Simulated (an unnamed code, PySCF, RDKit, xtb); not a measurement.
# C6H9NO: which of the isomers drawn lies lowest?, part 2 of 3

Which of a sample of isomers of C6H9NO is the most stable in the gas at 298.15 K, and what are its properties? The sample is small against all isomers, and the most stable one of this formula need not be in it.

xtb, the unnamed code and PySCF; isolated molecules. Earlier steps stand in the parts before.

**7. Harmonic analysis of the finalists**

The lowest few go on as finalists. In this search the thermal terms come from GFN2-xTB at its own nearest minimum. The first, c248a:

File start.xyz:

```xyz
17
c248a
C     -1.983836    -3.061545    -0.680308
C     -1.353502    -2.538027     0.217302
C     -0.622235    -1.899599     1.298336
C     -1.504046    -1.272582     2.396781
C      0.432043     0.055346     2.229715
C      0.212232    -0.673190     0.900220
N      0.493367     1.469706     2.066166
O     -0.644350    -0.399971     3.094770
H     -2.534838    -3.526723    -1.476362
H      0.042035    -2.644384     1.776925
H     -2.354874    -0.735678     1.926145
H     -1.913409    -2.018413     3.096558
H      1.370940    -0.265218     2.717712
H     -0.387275     1.821629     1.687771
H      0.634276     1.925237     2.967112
H      1.154638    -0.924053     0.393400
H     -0.374841    -0.032555     0.219424
```

Run with:

```sh
$ xtb start.xyz --gfn 2 --ohess tight
```

What it wrote, cut to the lines that bear on the results:

```text
[...]
         ::                     SUMMARY                     ::
         :::::::::::::::::::::::::::::::::::::::::::::::::::::
         :: total energy             -24.351304645780 Eh    ::
         :: gradient norm              0.000594121688 Eh/a0 ::
         :: HOMO-LUMO gap              6.044526530989 eV    ::
         ::.................................................::
         :: SCC energy               -24.709977067998 Eh    ::
         :: -> isotropic ES            0.033813661600 Eh    ::
         :: -> anisotropic ES          0.001601177092 Eh    ::
         :: -> anisotropic XC          0.015827014662 Eh    ::
         :: -> dispersion             -0.011551086968 Eh    ::
         :: repulsion energy           0.358672422218 Eh    ::
         :: add. restraining           0.000000000000 Eh    ::
         :: total charge               0.000000000000 e     ::
         :::::::::::::::::::::::::::::::::::::::::::::::::::::
[...]
          | TOTAL ENERGY              -24.351304645777 Eh   |
          | TOTAL ENTHALPY            -24.203009820323 Eh   |
          | TOTAL FREE ENERGY         -24.244619890880 Eh   |
          | GRADIENT NORM               0.000593973249 Eh/α |
[...]
```

**8. Thermal terms of the finalists**

As xtb prints them, at 298.15 K, with its own treatment of low modes:

```csv
label,SMILES,spin,lowest mode (cm⁻¹),zero-point (kcal/mol),G − E (kcal/mol)
c248a,C#C[C@@H]1CO[C@H](N)C1,singlet,34,87.3,66.9
c181a,C#C[C@@H]1CO[C@@H](N)C1,singlet,26,87.2,66.8
c908a,C#C[C@@H]1CCO[C@H]1N,singlet,44,87.2,66.8
c367b,C#C[C@@H]1CCO[C@@H]1N,singlet,63,87.0,66.4
c913a,C#C[C@@H]1COC[C@@H]1N,singlet,31,87.3,66.9
c657b,C#C[C@@]1(N)CCOC1,singlet,47,87.1,66.7
```

**9. The final energy**

Single points at CCSD(T)/def2-SVP + MP2/def2-TZVPP - MP2/def2-SVP on the refined geometries decide the order.

c248a, CCSD(T)/def2-SVP:

File input.yaml:

```yaml
crystal:
  periodic: [false, false, false]
  atoms:
    - {symbol: C, position_ang: [-1.983836, -3.061545, -0.680308]}
    - {symbol: C, position_ang: [-1.353502, -2.538027, 0.217302]}
    - {symbol: C, position_ang: [-0.622235, -1.899599, 1.298336]}
    - {symbol: C, position_ang: [-1.504046, -1.272582, 2.396781]}
    - {symbol: C, position_ang: [0.432043, 0.055346, 2.229715]}
    - {symbol: C, position_ang: [0.212232, -0.673190, 0.900220]}
    - {symbol: N, position_ang: [0.493367, 1.469706, 2.066166]}
    - {symbol: O, position_ang: [-0.644350, -0.399971, 3.094770]}
    - {symbol: H, position_ang: [-2.534838, -3.526723, -1.476362]}
    - {symbol: H, position_ang: [0.042035, -2.644384, 1.776925]}
    - {symbol: H, position_ang: [-2.354874, -0.735678, 1.926145]}
    - {symbol: H, position_ang: [-1.913409, -2.018413, 3.096558]}
    - {symbol: H, position_ang: [1.370940, -0.265218, 2.717712]}
    - {symbol: H, position_ang: [-0.387275, 1.821629, 1.687771]}
    - {symbol: H, position_ang: [0.634276, 1.925237, 2.967112]}
    - {symbol: H, position_ang: [1.154638, -0.924053, 0.393400]}
    - {symbol: H, position_ang: [-0.374841, -0.032555, 0.219424]}
basis:
  gaussian: {orbitals: def2-SVP}
correlation: {method: ccsd_t, frozen_orbitals: {C: 1, O: 1, "N": 1, H: 0}}
```

Run with:

```sh
$ dft run input.yaml --threads 2 --pin off --max-ram 5220MiB --events-out events.jsonl --progress --plain --runs-dir runs
```

What it wrote, cut to the lines that bear on the results:

```text
Warning: RAYON_NUM_THREADS=2 ignored (pool sized by the plan → 2); use --threads N
Functional definition: HF
  name "HF"
[...]
1617 factors; integrals over basis functions are off by at most 1.3e-3 eV
[...]
mean field -9834.55070405 eV, -361.4130722761 hartree, gradient 1.5e-6 eV, S^2 0.000000; 0 other end points of the search recorded, 0 dependent functions left out
8 core orbitals not correlated: weight in the atoms' cores, before any rotation towards them, 1.000 or more for the frozen orbitals, at most 0.000 for the correlated occupied ones
reference -9834.55070405 eV, -361.4130722761 hartree; 22, 22 occupied and 127, 127 virtual orbitals, 1617 factors
second order -31.35023791 eV of doubles, -0.00000000 eV of singles
cycle   1  -32.01407365 eV  change   -6.6e-1 eV  update   1.3e-1
[...]
cycle   9  -33.05627688 eV  change   -6.7e-6 eV  update   2.3e-5
perturbative correction -1.15288743 eV, -0.0423678314 hartree
Total energy: -9868.75986836 eV, -362.6702358766 hartree
```

Run time: 1.8 min. Hardware: 2 threads of Intel Xeon at 2.70GHz, shared host; peak memory 1.7 GiB.

**10. c248a at MP2/def2-TZVPP**

File input.yaml:

```yaml
crystal:
  periodic: [false, false, false]
  atoms:
    - symbol: C
      position_ang: [-1.983836, -3.061545, -0.680308]
    - symbol: C
      position_ang: [-1.353502, -2.538027, 0.217302]
    - symbol: C
      position_ang: [-0.622235, -1.899599, 1.298336]
    - symbol: C
      position_ang: [-1.504046, -1.272582, 2.396781]
    - symbol: C
      position_ang: [0.432043, 0.055346, 2.229715]
    - symbol: C
      position_ang: [0.212232, -0.673190, 0.900220]
    - symbol: N
      position_ang: [0.493367, 1.469706, 2.066166]
    - symbol: O
      position_ang: [-0.644350, -0.399971, 3.094770]
    - symbol: H
      position_ang: [-2.534838, -3.526723, -1.476362]
    - symbol: H
      position_ang: [0.042035, -2.644384, 1.776925]
    - symbol: H
      position_ang: [-2.354874, -0.735678, 1.926145]
    - symbol: H
      position_ang: [-1.913409, -2.018413, 3.096558]
    - symbol: H
      position_ang: [1.370940, -0.265218, 2.717712]
    - symbol: H
      position_ang: [-0.387275, 1.821629, 1.687771]
    - symbol: H
      position_ang: [0.634276, 1.925237, 2.967112]
    - symbol: H
      position_ang: [1.154638, -0.924053, 0.393400]
    - symbol: H
      position_ang: [-0.374841, -0.032555, 0.219424]
basis:
  gaussian:
    orbitals: def2-TZVPP
correlation:
  method: mp2
  frozen_orbitals: {C: 1, O: 1, "N": 1, H: 0}
```

Run with:

```sh
$ dft run input.yaml --threads 2 --pin off --max-ram 5220MiB --events-out events.jsonl --progress --plain --runs-dir runs
```

What it wrote, cut to the lines that bear on the results:

```text
Warning: RAYON_NUM_THREADS=2 ignored (pool sized by the plan → 2); use --threads N
Functional definition: HF
  name "HF"
[...]
2248 factors; integrals over basis functions are off by at most 9.5e-4 eV
[...]
mean field -9845.72305172 eV, -361.8236484800 hartree, gradient 5.5e-6 eV, S^2 0.000000; 0 other end points of the search recorded, 0 dependent functions left out
8 core orbitals not correlated: weight in the atoms' cores, before any rotation towards them, 1.000 or more for the frozen orbitals, at most 0.000 for the correlated occupied ones
reference -9845.72305172 eV, -361.8236484800 hartree; 22, 22 occupied and 344, 344 virtual orbitals, 2248 factors
second order -38.59946940 eV of doubles, -0.00000000 eV of singles
Total energy: -9884.32252112 eV, -363.2421528168 hartree
```

Wall time 29 s (2 threads of Intel Xeon at 2.70GHz, shared host); peak memory 1.5 GiB.

**11. c181a at CCSD(T)/def2-SVP**

File input.yaml:

```yaml
basis:
  gaussian: {orbitals: def2-SVP}
crystal:
  periodic: [false, false, false]
  atoms:
    - {symbol: C, position_ang: [-1.778867, 1.150801, 1.253664]}
    - {symbol: C, position_ang: [-0.759648, 0.821167, 0.679662]}
    - {symbol: C, position_ang: [0.457724, 0.410235, -0.013105]}
    - {symbol: C, position_ang: [0.260686, 0.285826, -1.541861]}
    - {symbol: C, position_ang: [-0.050343, -1.858384, -0.605830]}
    - {symbol: C, position_ang: [0.852271, -1.038966, 0.315446]}
    - {symbol: "N", position_ang: [0.494837, -3.133944, -0.925162]}
    - {symbol: O, position_ang: [-0.254266, -1.009572, -1.766096]}
    - {symbol: H, position_ang: [-2.679556, 1.446417, 1.758552]}
    - {symbol: H, position_ang: [1.267505, 1.122145, 0.224960]}
    - {symbol: H, position_ang: [-0.437974, 1.039249, -1.940216]}
    - {symbol: H, position_ang: [1.240135, 0.419354, -2.046904]}
    - {symbol: H, position_ang: [-1.041531, -2.019759, -0.141264]}
    - {symbol: H, position_ang: [1.363791, -3.020797, -1.449888]}
    - {symbol: H, position_ang: [-0.146061, -3.651587, -1.525439]}
    - {symbol: H, position_ang: [0.729878, -1.305392, 1.374114]}
    - {symbol: H, position_ang: [1.906835, -1.206722, 0.034120]}
correlation: {method: ccsd_t, frozen_orbitals: {C: 1, O: 1, "N": 1, H: 0}}
magnetization: {spin_polarized: false, initial_magnetization: 0}
```

Run with:

```sh
$ dft run input.yaml --threads 2 --pin off --max-ram 5220MiB --events-out events.jsonl --progress --plain --runs-dir runs
```

What it wrote, cut to the lines that bear on the results:

```text
Warning: RAYON_NUM_THREADS=2 ignored (pool sized by the plan → 2); use --threads N
Functional definition: HF
  name "HF"
[...]
1616 factors; integrals over basis functions are off by at most 1.4e-3 eV
[...]
mean field -9834.51285726 eV, -361.4116814321 hartree, gradient 1.7e-6 eV, S^2 0.000000; 0 other end points of the search recorded, 0 dependent functions left out
8 core orbitals not correlated: weight in the atoms' cores, before any rotation towards them, 1.000 or more for the frozen orbitals, at most 0.000 for the correlated occupied ones
reference -9834.51285726 eV, -361.4116814321 hartree; 22, 22 occupied and 127, 127 virtual orbitals, 1616 factors
second order -31.37640439 eV of doubles, -0.00000000 eV of singles
cycle   1  -32.03304430 eV  change   -6.6e-1 eV  update   1.3e-1
[...]
cycle   9  -33.07706901 eV  change   -7.0e-6 eV  update   2.1e-5
perturbative correction -1.15529776 eV, -0.0424564095 hartree
Total energy: -9868.74522403 eV, -362.6696977073 hartree
```

Run time: 90 s. Hardware: 2 threads of Intel Xeon at 2.70GHz, shared host; peak memory 1.7 GiB.

**12. Putting it together**

Energies in kcal/mol from c248a; G adds the thermal terms to the CCSD(T)/def2-SVP + MP2/def2-TZVPP - MP2/def2-SVP energy. The columns left of the relaxed level are at the tight-binding geometries.

```csv
label,SMILES,spin,GFN2-xTB,HF/STO-3G,r2SCAN-D4/def2-SVP,"r2SCAN-D4/def2-SVP, relaxed",HF/def2-SVP,MP2/def2-SVP,CCSD(T)/def2-SVP + MP2/def2-TZVPP - MP2/def2-SVP,G,share at equilibrium,T1
c248a,C#C[C@@H]1CO[C@H](N)C1,singlet,0.0,0.0,0.0,0.0,0.0,0.0,0.0,0.0,38.7 %,0.011
c367b,C#C[C@@H]1CCO[C@@H]1N,singlet,3.2,2.4,1.0,1.4,2.1,0.8,0.7,0.2,26.8 %,0.011
c181a,C#C[C@@H]1CO[C@@H](N)C1,singlet,0.6,0.8,0.9,0.8,0.9,0.3,0.5,0.4,21.4 %,0.011
c908a,C#C[C@@H]1CCO[C@H]1N,singlet,0.1,1.2,0.9,1.2,1.8,0.4,0.8,0.6,13.2 %,0.011
c657b,C#C[C@@]1(N)CCOC1,singlet,5.8,6.0,8.6,7.6,8.2,6.1,6.6,6.3,< 0.1 %,0.011
c913a,C#C[C@@H]1COC[C@@H]1N,singlet,5.8,5.8,7.0,7.0,8.7,7.5,6.7,6.6,< 0.1 %,0.011
```

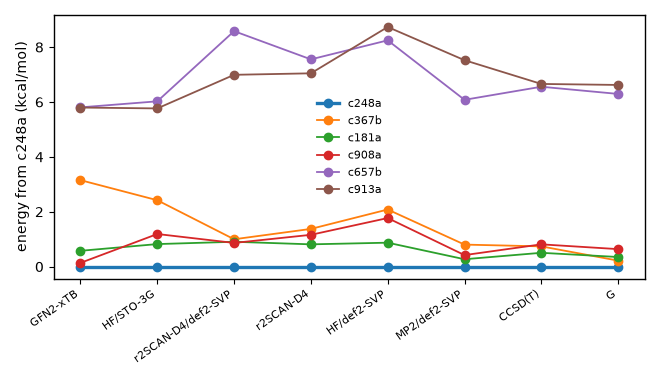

The finalists at each level, measured from c248a.

Lowest found: c248a, `C#C[C@@H]1CO[C@H](N)C1`, a singlet. Some bond lengths: C1–C2 1.215 Å, C2–C3 1.453 Å, C3–C4 1.542 Å, C3–C6 1.536 Å, C5–C6 1.532 Å, C5–N7 1.425 Å, C4–O8 1.410 Å, C5–O8 1.454 Å, C1–H9 1.074 Å, C3–H10 1.107 Å, C4–H11 1.111 Å, C4–H12 1.102 Å, C5–H13 1.106 Å, N7–H14 1.021 Å, N7–H15 1.019 Å, C6–H16 1.099 Å. Some angles: C1–C2–C3 178.9°, C2–C3–C4 114.9°, C2–C3–C6 115.6°, C4–C3–C6 99.8°, C3–C4–O8 104.8°, C3–C6–C5 103.5°, C6–C5–N7 112.2°, C6–C5–O8 105.1°, N7–C5–O8 114.3°, C4–O8–C5 110.5°.

```xyz
17

C    -1.9838   -3.0615   -0.6803
C    -1.3535   -2.5380    0.2173
C    -0.6222   -1.8996    1.2983
C    -1.5040   -1.2726    2.3968
C     0.4320    0.0553    2.2297
C     0.2122   -0.6732    0.9002
N     0.4934    1.4697    2.0662
O    -0.6443   -0.4000    3.0948
H    -2.5348   -3.5267   -1.4764
H     0.0420   -2.6444    1.7769
H    -2.3549   -0.7357    1.9261
H    -1.9134   -2.0184    3.0966
H     1.3709   -0.2652    2.7177
H    -0.3873    1.8216    1.6878
H     0.6343    1.9252    2.9671
H     1.1546   -0.9241    0.3934
H    -0.3748   -0.0326    0.2194
```

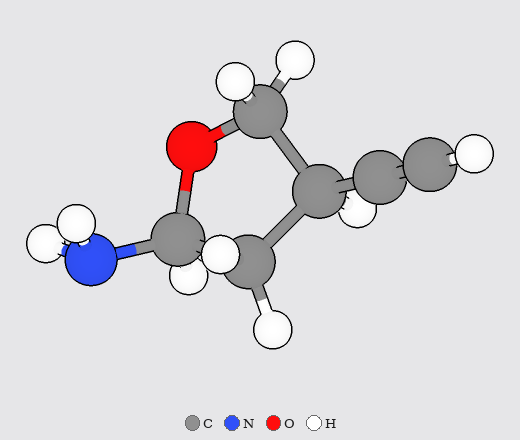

The lowest structure found, seen from a chosen angle (carbon grey, nitrogen blue, oxygen red, hydrogen white).

**13. Density, orbitals and dipole (PBE0/def2-SVPD)**

File input.yaml:

```yaml
crystal:
  periodic: [false, false, false]
  atoms:
    - {symbol: C, position_ang: [-1.983836, -3.061545, -0.680308]}
    - {symbol: C, position_ang: [-1.353502, -2.538027, 0.217302]}
    - {symbol: C, position_ang: [-0.622235, -1.899599, 1.298336]}
    - {symbol: C, position_ang: [-1.504046, -1.272582, 2.396781]}
    - {symbol: C, position_ang: [0.432043, 0.055346, 2.229715]}
    - {symbol: C, position_ang: [0.212232, -0.673190, 0.900220]}
    - {symbol: "N", position_ang: [0.493367, 1.469706, 2.066166]}
    - {symbol: O, position_ang: [-0.644350, -0.399971, 3.094770]}
    - {symbol: H, position_ang: [-2.534838, -3.526723, -1.476362]}
    - {symbol: H, position_ang: [0.042035, -2.644384, 1.776925]}
    - {symbol: H, position_ang: [-2.354874, -0.735678, 1.926145]}
    - {symbol: H, position_ang: [-1.913409, -2.018413, 3.096558]}
    - {symbol: H, position_ang: [1.370940, -0.265218, 2.717712]}
    - {symbol: H, position_ang: [-0.387275, 1.821629, 1.687771]}
    - {symbol: H, position_ang: [0.634276, 1.925237, 2.967112]}
    - {symbol: H, position_ang: [1.154638, -0.924053, 0.393400]}
    - {symbol: H, position_ang: [-0.374841, -0.032555, 0.219424]}
basis:
  gaussian:
    orbitals: def2-SVPD
hamiltonian:
  xc: pbe0
output:
  forces: true
  orbitals: {seedname: orbitals}
```

Run with:

```sh
$ dft run input.yaml --threads 2 --pin off --max-ram 5220MiB --events-out events.jsonl --progress --plain --runs-dir runs
```

What it wrote, cut to the lines that bear on the results:

```text
Warning: RAYON_NUM_THREADS=2 ignored (pool sized by the plan → 2); use --threads N
Functional definition: PBE0
  name "PBE0"
[...]
1950 factors; their error is unknown
[...]
mean field -9885.59373843 eV, -363.2888691911 hartree, gradient 3.0e-5 eV, S^2 0.000000; 0 other end points of the search recorded, 0 dependent functions left out
[...]
reference -9885.59377843 eV, -363.2888706612 hartree; 30, 30 occupied and 205, 205 virtual orbitals, 1950 factors
[...]
Atom 12 at     1.370940    -0.265218     2.717712 Å, force    -0.125954     0.025211    -0.063685 eV/Å
Atom 13 at    -0.387275     1.821629     1.687771 Å, force     0.193887    -0.016255     0.004087 eV/Å
Atom 14 at     0.634276     1.925237     2.967112 Å, force     0.042141    -0.034607    -0.184479 eV/Å
Atom 15 at     1.154638    -0.924053     0.393400 Å, force    -0.084076     0.020250     0.069035 eV/Å
Atom 16 at    -0.374841    -0.032555     0.219424 Å, force     0.066580    -0.056374     0.068438 eV/Å
Dipole moment:    -0.045448    -0.007093    -0.071052 e Å
```

Wall time 13 s (2 threads of Intel Xeon at 2.70GHz, shared host); peak memory 0.84 GiB.

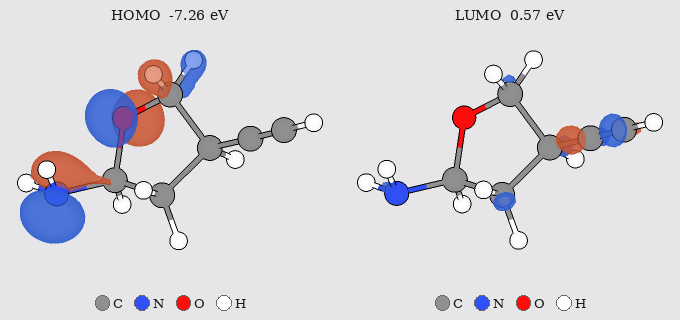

Frontier orbitals of this run, surfaces at ±0.2 Å^-3/2.

(Part 2 of 3 ends here.)
